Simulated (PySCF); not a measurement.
# C4H10ClSi2 (SMILES CC[Si]1(Cl)C[SiH]C1) (doublet): what the fields show

Input

```
{"job": {"kind": "epr", "basis": "pcH-1"}, "charge": 0, "multiplicity": 2}
C     -2.525461    -0.314036    -0.314375
C     -1.335538     0.563537    -0.685747
Si     0.166795     0.282626     0.444934
Cl    -0.386313     0.605434     2.381836
C      1.771122     1.225725    -0.019941
Si     2.744924    -0.431054    -0.202041
C      1.111217    -1.373428     0.223770
H     -3.371639    -0.118153    -0.971078
H     -2.266028    -1.367310    -0.397175
H     -2.837098    -0.121161     0.709670
H     -1.049445     0.363018    -1.718015
H     -1.636118     1.611314    -0.644069
H      1.701458     1.835770    -0.916000
H      2.159606     1.869394     0.765643
H      3.834234    -0.617524     0.765179
H      0.724206    -2.023271    -0.556622
H      1.187081    -1.978851     1.124119
```

Command:

```sh
OMP_NUM_THREADS=1 python probes_run.py task.json out
```

Geometry: GFN2-xTB.

These are results of PySCF, UKS B3LYP, pcH-1 on C Cl H Si, non-relativistic, mean-field spin-orbit, GIAO, not measurements.

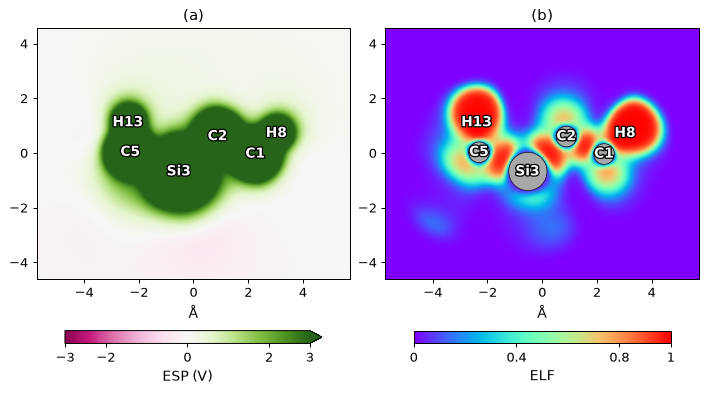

Figure 1. (a) electrostatic potential; (b) electron localisation function on the plane of atoms Si3, C5 and H13. Grey discs cover the atomic cores in the ELF map.

### What do the fields say about this system?

Atoms in the plane: C, Si and H.
C–C (1.52 Å): the ELF peaks at about 0.95 between the atoms: a shared electron pair.
C–Si (1.90 Å): the ELF peaks at about 0.95 between the atoms, as expected for a shared electron pair.
C–H (1.09 Å): the ELF climbs to about 1 towards the hydrogen, as it does in any bond to H: an ordinary covalent bond to hydrogen.
In this plane, outside the dense part of the molecule, the potential is most negative (−0.4 V) near Cl4, which lies off the plane.

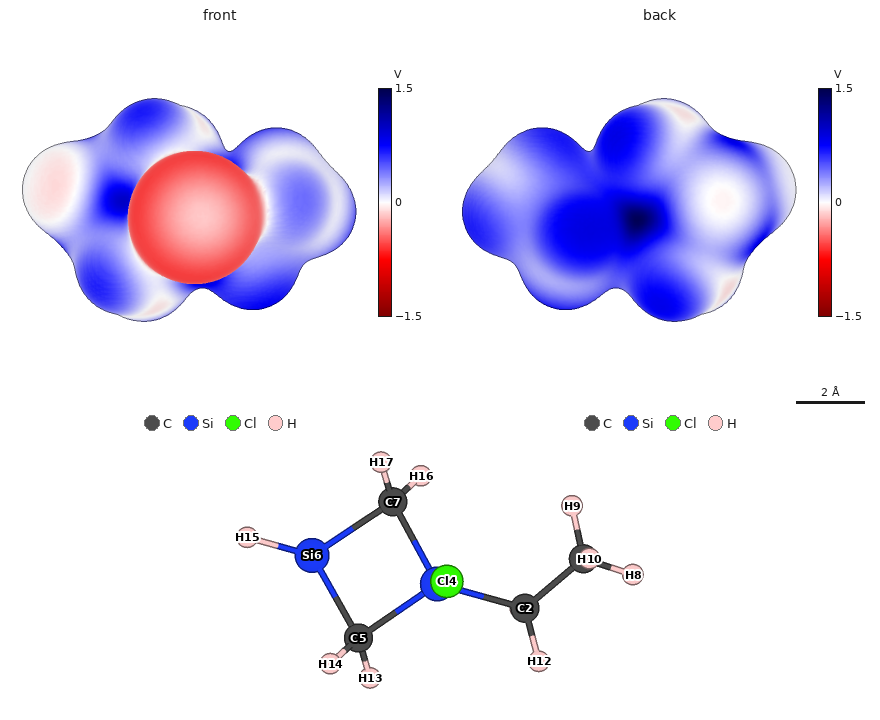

Figure 2. The electrostatic potential painted on the density surface at 0.002 e/bohr³, seen from the front and from behind; red is negative and blue positive. The bare structure is drawn below in the same view.

### Which sites attract a positive test charge, and which a negative one?

A positive charge is drawn to the negative regions and a negative charge to the positive ones. The most negative region (about −0.6 V) lies over Cl4, the most positive (about +1.2 V) over Si3 and Si6.

Run time: the PySCF run behind this (17 atoms in its input) took 2.3 min (wall time) on one thread of Arm Neoverse V2, with a peak memory of 1.1 GiB. The host was shared with other jobs.
